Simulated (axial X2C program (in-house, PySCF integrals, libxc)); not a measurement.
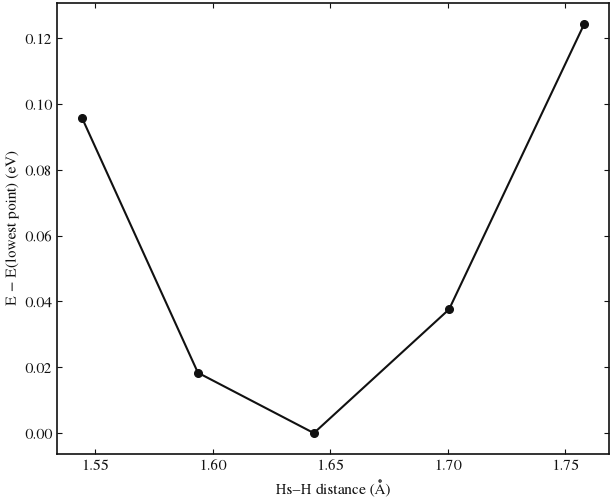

Figure 1. Energy at 5 bond lengths, for one set of occupations held fixed; the line joins the points. A polynomial of degree 3 through 5 points gives rₑ = 1.636 Å, ωₑ = 2327 cm⁻¹ and Bₑ = 6.275 cm⁻¹. The minimum lies 1.64 eV below Hs⁺ + H, each computed as one determinant at the same level.

# Relativistic diatomic calculation for HsH⁺

HsH⁺, single determinant with M_S = 2 and |Λ| = 1 (not the lowest found). Computed at this level: PBE0, spin-free X2C-1e, Hs dyall-cv3z, H dyall-v3z (cores contracted) (axial X2C program (in-house, PySCF integrals, libxc)).

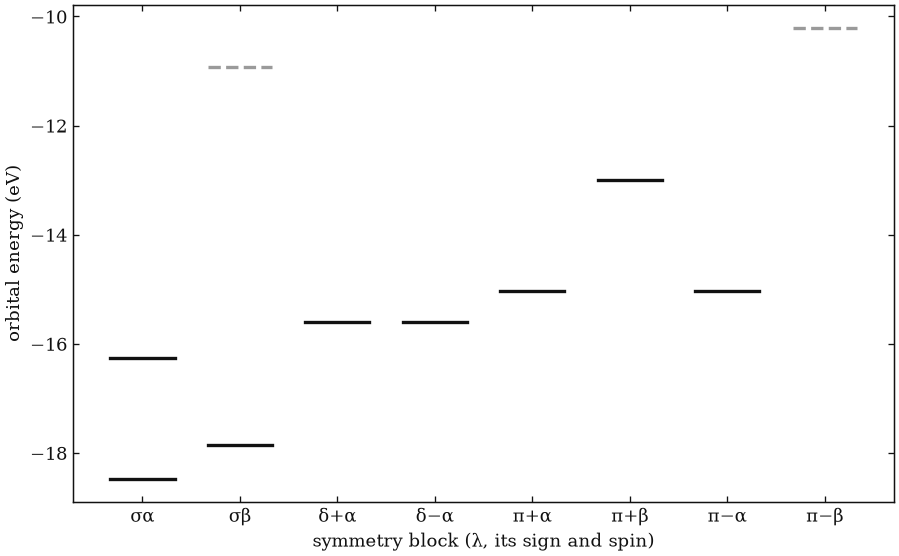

Figure 2. Orbital energies near the frontier at 1.64 Å, filled (solid) and empty (dashed); a label such as π−α means λ = −1 and α spin. The highest filled orbital (π+β; 95 % Hs d, 4 % H p) lies at −13.00 eV, the lowest empty one (σβ; 50 % Hs s, 39 % Hs d) at −10.93 eV.

Input and output of the run follow.

## Input
```
{"zs": [108, 1], "q": 1, "bas": ["dyall-cv3z", "dyall-v3z"], "levels": ["PBE0", "HF", "TPSS"], "cc": true, "r0": 1.66, "thr": -2.0, "nmax": 90, "npts": 10, "nst": 2, "ntry": 6}
```

The line is the task of a batch: nuclear charges, charge, bases, the levels to run, a first guess of the distance and further settings. This report covers PBE0 without spin-orbit coupling. The log is that of the reference distance 1.643 Å.

Launched within a batch (the task file carries these settings):
```bash
python <driver script> task.json out
```

## The program's output
```
spin-free X2C-1e  PBE0
basis functions 238  fitting functions 1036  grid points 5067
iter        total energy     max residual
   1     -42615.352644773     7.49e+00
   2     -42615.892364451     2.93e-02
   3     -42615.893072543     4.36e-02
   4     -42615.894967645     3.78e-03
   5     -42615.895005780     1.27e-03
   6     -42615.895017685     3.93e-04
   7     -42615.895017975     9.24e-05
   8     -42615.895018012     2.44e-05
   9     -42615.895018013     2.83e-05
  10     -42615.895018016     4.04e-06
converged
one-electron -57474.18727342  Coulomb 15489.14094344  exact exchange -163.19372555  xc functional -502.43958743  nuclear repulsion 34.78462494
```

## The points of the curve

```csv
R (Å),E (hartree),"dipole (D; origin at the first atom, positive when the second is positive)",highest filled (eV),lowest empty (eV)
1.544,−42615.891497,−0.56,−13.04,−10.98
1.594,−42615.894344,−0.51,−13.02,−10.96
1.643,−42615.895018,−0.46,−13.00,−10.93
1.700,−42615.893636,−0.38,−12.97,−10.91
1.758,−42615.890447,−0.30,−12.95,−10.89
```

## Results in brief

```
                    quantity                                                                 value
                     outcome                                                             converged
              bond length rₑ                                                               1.636 Å
                          ωₑ                                                             2327 cm⁻¹
       energy at the minimum                                                  −42615.89504 hartree
   depth below the fragments                                                               1.64 eV
largest ⟨S²⟩ along the curve                                                                  6.01
                    hardware  1 thread of Arm Neoverse V1, 24 GiB of memory available, shared host
                   wall time                                                                 6.9 s
                 peak memory                                                              0.59 GiB
```

## Remarks

Caveats: 5 of the 10 points asked for were kept.
